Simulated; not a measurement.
Single-point calculation, with input and output: YAu

The run: single-point calculation of YAu (Pm-3m, 2 atoms in the cell). Method and program: DFT PBEsol, spin-orbit coupling, plane waves, PAW.

It belongs to a series of runs on one base structure; here: spin-orbit coupling: topological invariants.

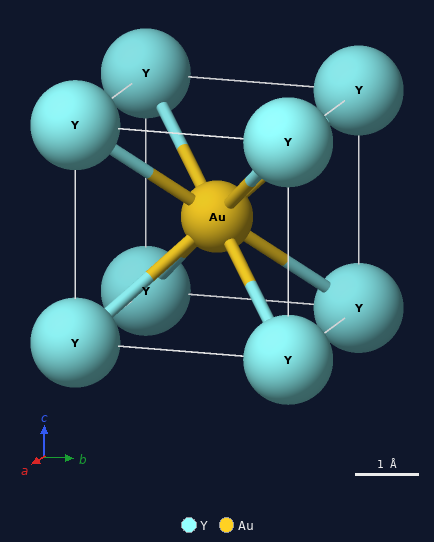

The structure as given in the input (ball-and-stick view of the cell of the calculation, seen slightly off an axis).

**Results in brief**

```tsv
quantity	value
outcome	converged
space group (tolerance 0.01 Å)	Pm-3m (221)
electrons treated	30
free energy	−16841.4200 eV
Fermi energy	14.854 eV
gap on the k-point mesh	none (metallic)
net moment of the cell	0.00 μB
integrated absolute moment	0.00 μB
pressure	−1.12 GPa
largest force (length of the vector)	under 0.001 eV/Å
hardware	4 threads of Intel Xeon @ 2.50GHz (Skylake/Cascade Lake), 189 GiB of memory available, shared host
wall time	24 s (CPU time 84 s)
peak memory	0.72 GiB
```

**The input**
```yaml
crystal:
  lattice:
    - [3.5589998453, 0.0, 0.0]
    - [0.0, 3.5589998453, 0.0]
    - [0.0, 0.0, 3.5589998453]
  atoms:
    - { symbol: "Y", position: [0.0, 0.0, 0.0] }
    - { symbol: Au, position: [0.5, 0.5, 0.5] }
basis:
  ecutwfc: 420
  ecutrho_ratio: 4
kpoints:
  mp_grid: { grid: [6, 6, 6] }
hamiltonian:
  xc: pbesol
scf:
  occupations: { method: gaussian, width: 0.05 }
output:
  forces: true
  stress: true
  eigenvalues: true
  populations: true
  topological_invariants: true
magnetization:
  noncollinear: true
  spin_orbit: true
```

Run as:
```bash
dft run input.yaml --threads 4 --pin off --max-ram 9216MiB --backend cpu --events-out ev --progress --plain --runs-dir out
```

**The program's output**
```
band count auto-derived: 46 (N_el = 30.0; filled up to band 30; 38 without output.topological_invariants, output.pair_interaction, output.eigenstates.de_dk, output.active_space.bands or, under a hybrid functional, output.transmission)
Engine: dft, x86_64-unknown-linux-gnu
Pseudopotentials: kind: paw_fr
Pseudopotential: Y, paw_fr, valence charge 11, recommended cutoff 420 eV (normal), Y.paw#standard-fr
Pseudopotential: Au, paw_fr, valence charge 19, recommended cutoff 420 eV (normal), Au.paw#standard-fr
Functional definition: PBEsol
  exchange = pbesol_x
  correlation = pbesol_c
non-collinear run that drives no moment, with spin-orbit: no starting moment large enough to seed its density (crystal.atoms[].spin), no starting occupations that ask for one, no magnetisation constraint and no magnetic field, so the semilocal B_xc is pinned to zero
Crystal: 2 atoms, lattice volume = 45.080 Å³
Basis set: ecut = 420 eV, 895 PW (Γ), exchange–correlation on 48×48×48 points (8 copies of the dense FFT grid, shifted against one another)
Bands: 46, of which v1, the nominal top of the filled ones, is band 30 counted from 1 (29 counted from 0)
Symmetry: 48 space group operations + 48 with time reversal
Magnetic group: BNS 221.93 (UNI 1595), of the structure as read, at distance tolerance 3.6e-5 Å
k-points: 20 of 216
Projection manifold: j_resolved (fully-relativistic pseudo-atomic orbitals)
Non-local potential: Y, projectors of the file, l = 0: 3, l = 1: 4, l = 2: 4, l = 3: 2
Non-local potential: Au, projectors of the file, l = 0: 3, l = 1: 4, l = 2: 4, l = 3: 2
PAW form: soft (Blöchl's): semilocal exchange-correlation on the pseudo side does not see the compensation charge
PAW frozen core: Y, regenerated for the run's functional, and the local potential with it (the file was generated under x = pbe(κ = 0.804, μ = 0.2195149727645171), c = pbe(β = 0.06672455060314922))
PAW frozen core: Au, regenerated for the run's functional, and the local potential with it (the file was generated under x = pbe(κ = 0.804, μ = 0.2195149727645171), c = pbe(β = 0.06672455060314922))
PAW one-centre angular grid: Y, 590 points (default); XC on 64 Gauss nodes
PAW one-centre angular grid: Au, 590 points (default); XC on 64 Gauss nodes
Initial density: superposition of atomic densities (chi_scale 0.1, normalization cell, long waves kept (reshape's long-wave potential 0.00 eV rms))
Initial wavefunctions: pseudopotential atomic-orbital guess
Functional: x = pbesol(κ = 0.804, μ = 0.12345679012345678), c = pbesol(β = 0.046)
SCF iter   1: F=—  HF=-16849.291006 eV  |F-HF|=—  |Δ(HF+E_count)|=         —  Δρ=2.71e-1  dr2=6.48e1  dr2_m=0.00e0 (ungated)  ethr=3.10e-3  |M|=0.00e0 ∫|m|=0.00e0 μB  |m|>n=0.0e0 m-floor=0.0e0 τ_xc=0.0e0  β_m=0.30  ⟨swp⟩=6.2  Hψ=2046  notcnv=0  defer=48
preconditioner: auto → Resta (q_TF=auto, 2.549 Å⁻¹)  ε∞=9.4  [insulator: Δε(μ)=0.057 eV  Ē_g=7.135 eV  σ=0.050 eV  W_gap=0.57  n_scr=18 (ndim 8)  ℏωp=20.7 eV  f_vac=0.000  D(μ)=5.82/eV (n_scr^D=80)  ε∞_Penn≈9.4]
spin=Noncollinear: Resta preconditioning applied to the charge; magnetization (m_x, m_y, m_z) channels mix plain (no charge-response kernel on spin).
SCF iter   2: F=—  HF=-16841.500818 eV  |F-HF|=—  |Δ(HF+E_count)|=    7.79e0  Δρ=3.67e-2  dr2=7.21e-1  dr2_m=0.00e0 (ungated)  ethr=3.10e-3  |M|=0.00e0 ∫|m|=0.00e0 μB  |m|>n=0.0e0 m-floor=0.0e0 τ_xc=0.0e0  β_m=0.31  ⟨swp⟩=3.1  Hψ=974  notcnv=0  defer=176
SCF iter   3: F=—  HF=-16841.400514 eV  |F-HF|=—  |Δ(HF+E_count)|=   1.00e-1  Δρ=2.15e-2  dr2=1.41e-1  dr2_m=0.00e0 (ungated)  ethr=2.40e-3  |M|=0.00e0 ∫|m|=0.00e0 μB  |m|>n=0.0e0 m-floor=0.0e0 τ_xc=0.0e0  β_m=0.66  ⟨swp⟩=1.7  Hψ=555  notcnv=0  defer=180
SCF iter   4: F=—  HF=-16841.441754 eV  |F-HF|=—  |Δ(HF+E_count)|=   4.12e-2  Δρ=1.01e-2  dr2=8.62e-2  dr2_m=0.00e0 (ungated)  ethr=4.69e-4  |M|=0.00e0 ∫|m|=0.00e0 μB  |m|>n=0.0e0 m-floor=0.0e0 τ_xc=0.0e0  β_m=0.76  ⟨swp⟩=2.6  Hψ=772  notcnv=0  defer=188
SCF iter   5: F=—  HF=-16841.425295 eV  |F-HF|=—  |Δ(HF+E_count)|=   1.65e-2  Δρ=4.83e-3  dr2=2.21e-2  dr2_m=0.00e0 (ungated)  ethr=2.87e-4  |M|=0.00e0 ∫|m|=0.00e0 μB  |m|>n=0.0e0 m-floor=0.0e0 τ_xc=0.0e0  β_m=0.88  ⟨swp⟩=1.8  Hψ=542  notcnv=0  defer=188
SCF iter   6: F=—  HF=-16841.420874 eV  |F-HF|=—  |Δ(HF+E_count)|=   4.42e-3  Δρ=1.87e-3  dr2=3.81e-3  dr2_m=0.00e0 (ungated)  ethr=7.38e-5  |M|=0.00e0 ∫|m|=0.00e0 μB  |m|>n=0.0e0 m-floor=0.0e0 τ_xc=0.0e0  β_m=0.94  ⟨swp⟩=1.9  Hψ=429  notcnv=0  defer=188
SCF iter   7: F=—  HF=-16841.419959 eV  |F-HF|=—  |Δ(HF+E_count)|=   9.15e-4  Δρ=3.02e-4  dr2=7.51e-5  dr2_m=0.00e0 (ungated)  ethr=1.27e-5  |M|=0.00e0 ∫|m|=0.00e0 μB  |m|>n=0.0e0 m-floor=0.0e0 τ_xc=0.0e0  β_m=0.94  ⟨swp⟩=1.9  Hψ=490  notcnv=0  defer=188
SCF iter   8: F=—  HF=-16841.419957 eV  |F-HF|=—  |Δ(HF+E_count)|=   1.28e-6  Δρ=1.44e-4  dr2=2.23e-5  dr2_m=0.00e0 (ungated)  ethr=2.50e-7  |M|=0.00e0 ∫|m|=0.00e0 μB  |m|>n=0.0e0 m-floor=0.0e0 τ_xc=0.0e0  β_m=0.97  ⟨swp⟩=1.4  Hψ=417  notcnv=0  defer=188
SCF iter   9: F=-16841.419952 eV  HF=-16841.419952 eV  |F-HF|=1.67e-8  |Δ(HF+E_count)|=   5.43e-6  Δρ=5.87e-6  dr2=2.75e-8  dr2_m=0.00e0 (ungated)  ethr=3.33e-10  |M|=0.00e0 ∫|m|=0.00e0 μB  |m|>n=0.0e0 m-floor=0.0e0 τ_xc=0.0e0  ⟨swp⟩=10.7  Hψ=2726  notcnv=0
Converged-ψ floor refinement (derivative, response, wavefunction or occupation consumer): ⟨swp⟩=5.4  Hψ=3505  notcnv=0
SCF 1 converged in 9 iterations: F = -16841.419952 eV  dr2 = 2.75e-8
  greatest PAW one-centre occupation: 1.001 electrons in one spin orbital (limit 2), on the Au atom at site 1 (counted from 0), in its partial waves of l = 0
```

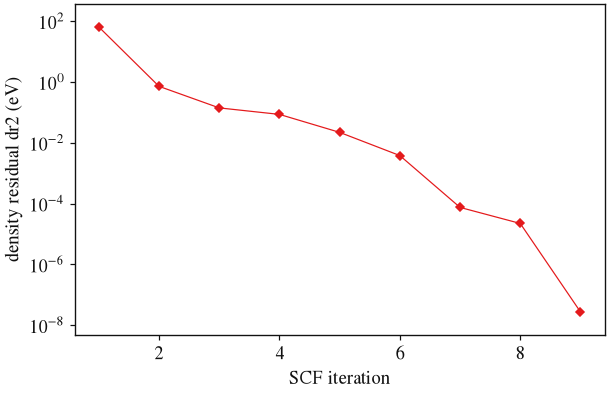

Convergence of the self-consistent field: density residual dr2 against the SCF iteration. The residual falls at every step.

```
NSCF: frozen V_eff on 10 k-points
SCF converged after 9 iterations
Magnetization: |M| = 0.0000 μB,  M = (+0.0000, +0.0000, +0.0000) μB
Absolute magnetization: 0.0000 μB (∫|m|)
  site 0: m = (+0.0000, +0.0000, +0.0000) μB, |m| = 0.0000 μB  (R = 1.27 Å)
  site 1: m = (+0.0000, +0.0000, +0.0000) μB, |m| = 0.0000 μB  (R = 1.27 Å)
Free energy (F): -16841.419952 eV
Harris-Foulkes:  -16841.419952 eV  (|F-HF|=1.67e-8)
Internal energy: -16841.418650 eV  (E = F + TS)
E sigma→0 (E₀):  -16841.419301 eV
Entropy (-TS):   -0.001302 eV (-0.651 meV/atom)
Fermi energy:    14.854488 eV
--- Per-component energies (eV) ---
  E_band       = -395.571639
  E_kinetic    = 910.134094
  E_local      = -2775.378575  (includes V_loc(G=0)·N_el)
  E_nonlocal   = 112.091297
  E_hartree    = 1121.963437
  E_xc         = -400.401397
  E_vxc        = -475.529253  (∫ρ·V_xc dr)
  E_paw        = -12365.572038  (= ΣΔE_a)
  E_vpaw       = -410.821341  (= ΣTr[D̂ρ^β])
  E_aug_tail   = 0.001263  (compensation charges beyond the density's cutoff)
  E_ewald      = -3444.721091
  E_core_change = 0.464361  (= ΣΔE_core)
  E_smearing   = -0.001302  (= −TS)
  E_closure    = 0.000000  (closes the sum)
  Σ components = -16841.419952   (vs F -16841.419952, Δ=0.00e0)
--- Forces (eV/Å), atoms counted from 1 ---
  atom   1  Y     -0.00000000     0.00000000    -0.00000000
  atom   2  Au     0.00000000    -0.00000000    -0.00000000
  max |Σ_I F_I| component: 1.26e-29 eV/Å
--- Stress (GPa, compression-positive) ---
       -1.124066       0.000000       0.000000
        0.000000      -1.124066       0.000000
        0.000000       0.000000      -1.124066
  P = ⅓ Tr σ = -1.1241 GPa (-11.241 kbar)
--- Band table (eV; the first three rows and the last of 20) ---
  k-point 0: bands = ["-90.9510", "-90.9510", "-54.6969", "-54.6969", "-38.0655", "-38.0655", "-38.0655", "-38.0655", "-27.8490", "-27.8490", "-8.7329", "-8.7329", "-7.2672", "-7.2672", "-7.2672", "-7.2672", "7.4361", "7.4361", "8.9986", "8.9986", "8.9986", "8.9986", "10.5903", "10.5903", "10.5903", "10.5903", "11.2062", "11.2062", "15.9653", "15.9653", "15.9653", "15.9653", "19.4863", "19.4863", "19.4863", "19.4863", "19.6082", "19.6082", "19.6578", "19.6578", "21.1465", "21.1465", "21.1465", "21.1465", "25.4269", "25.4269"]
  k-point 1: bands = ["-90.9510", "-90.9510", "-54.6971", "-54.6971", "-38.0674", "-38.0674", "-38.0653", "-38.0653", "-27.8422", "-27.8422", "-8.7582", "-8.7582", "-7.3325", "-7.3325", "-7.2615", "-7.2615", "7.8834", "7.8834", "9.0702", "9.0702", "9.1594", "9.1594", "10.6166", "10.6166", "10.6337", "10.6337", "11.1936", "11.1936", "15.7364", "15.7364", "15.8242", "15.8242", "17.8348", "17.8348", "18.2442", "18.2442", "19.4059", "19.4059", "19.4190", "19.4190", "22.1882", "22.1882", "22.9517", "22.9517", "26.7443", "26.7443"]
  k-point 2: bands = ["-90.9509", "-90.9509", "-54.6975", "-54.6975", "-38.0713", "-38.0713", "-38.0648", "-38.0648", "-27.8286", "-27.8286", "-8.8163", "-8.8163", "-7.4493", "-7.4493", "-7.2499", "-7.2499", "8.9135", "8.9135", "9.2155", "9.2155", "9.5978", "9.5978", "10.7270", "10.7270", "10.7974", "10.7974", "11.1929", "11.1929", "14.2239", "14.2239", "15.2585", "15.2585", "16.6677", "16.6677", "16.9840", "16.9840", "19.1311", "19.1311", "19.5074", "19.5074", "24.6932", "24.6932", "25.5935", "25.5935", "26.3270", "26.3270"]
  k-point 19: bands = ["-90.9507", "-90.9507", "-54.6991", "-54.6991", "-38.0751", "-38.0751", "-38.0751", "-38.0751", "-27.7745", "-27.7745", "-8.9713", "-8.9713", "-7.5582", "-7.5582", "-7.5582", "-7.5582", "9.4474", "9.4474", "9.4474", "9.4474", "10.5080", "10.5080", "11.6233", "11.6233", "11.6233", "11.6233", "12.7530", "12.7530", "13.4358", "13.4358", "13.4358", "13.4358", "15.0140", "15.0140", "20.5214", "20.5214", "20.5214", "20.5214", "22.0158", "22.0158", "22.0538", "22.0538", "22.0538", "22.0538", "24.1595", "24.1595"]
--- Löwdin populations: 2 sites ---
  site symbol       q [e]
     0      Y     11.1086
     1     Au     18.6438
  spilling = 0.008256 (of n_electrons = 30.000000)
--- Topological invariants of the lowest 30 bands, as many as the electrons (of this functional, at the state reached) ---
  no Z2 indices: the filled and the empty bands touch
  bands 30 and 31 are not found separated in these cells of the mesh, within one of each symmetry-equivalent set of those that the search began with, neighbours on one line: 3
    smallest gap kept 0 eV, known to 7.5e-4 eV, at k = (0.5000, 0.5000, 0.5000) in reciprocal vectors, cells: 1
    smallest gap kept 0 eV, known to 7.5e-4 eV, at k = (0.0000, 0.0000, 0.0000) in reciprocal vectors, cells: 2
  smallest direct gap kept (no minimum is searched for): 0 eV, known to 7.5e-4 eV, at k = (-0.5000, -0.5000, -0.5000) in reciprocal vectors
  plane       ν
  k1 = 0      –   in a cell that reaches it, or an image of one, bands 30 and 31 touch: smallest gap kept 0 eV, known to 7.5e-4 eV, at k = (0.0000, 0.0000, 0.0000) in reciprocal vectors
  k1 = 1/2    –   in a cell that reaches it, or an image of one, bands 30 and 31 touch: smallest gap kept 0 eV, known to 7.5e-4 eV, at k = (0.5000, 0.5000, 0.5000) in reciprocal vectors
  k2 = 0      –   in a cell that reaches it, or an image of one, bands 30 and 31 touch: smallest gap kept 0 eV, known to 7.5e-4 eV, at k = (0.0000, 0.0000, 0.0000) in reciprocal vectors
  k2 = 1/2    –   in a cell that reaches it, or an image of one, bands 30 and 31 touch: smallest gap kept 0 eV, known to 7.5e-4 eV, at k = (0.5000, 0.5000, 0.5000) in reciprocal vectors
  k3 = 0      –   in a cell that reaches it, or an image of one, bands 30 and 31 touch: smallest gap kept 0 eV, known to 7.5e-4 eV, at k = (0.0000, 0.0000, 0.0000) in reciprocal vectors
  k3 = 1/2    –   in a cell that reaches it, or an image of one, bands 30 and 31 touch: smallest gap kept 0 eV, known to 7.5e-4 eV, at k = (0.5000, 0.5000, 0.5000) in reciprocal vectors
```

**File populations.tsv**
```
# site	symbol	l	j	q
# orbitals = lowdin
# n_electrons = 30.000000
# spilling = 0.008256
0	Y	0_4S	0.5	1.970698
0	Y	0_5S	0.5	0.878156
0	Y	1_4P	0.5	1.995502
0	Y	1_4P	1.5	3.989019
0	Y	2_4D	1.5	0.831716
0	Y	2_4D	2.5	1.443462
1	Au	0_5S	0.5	1.975648
1	Au	0_6S	0.5	1.126948
1	Au	1_5P	0.5	1.997328
1	Au	1_5P	1.5	3.989960
1	Au	2_5D	1.5	3.877247
1	Au	2_5D	2.5	5.676643
```
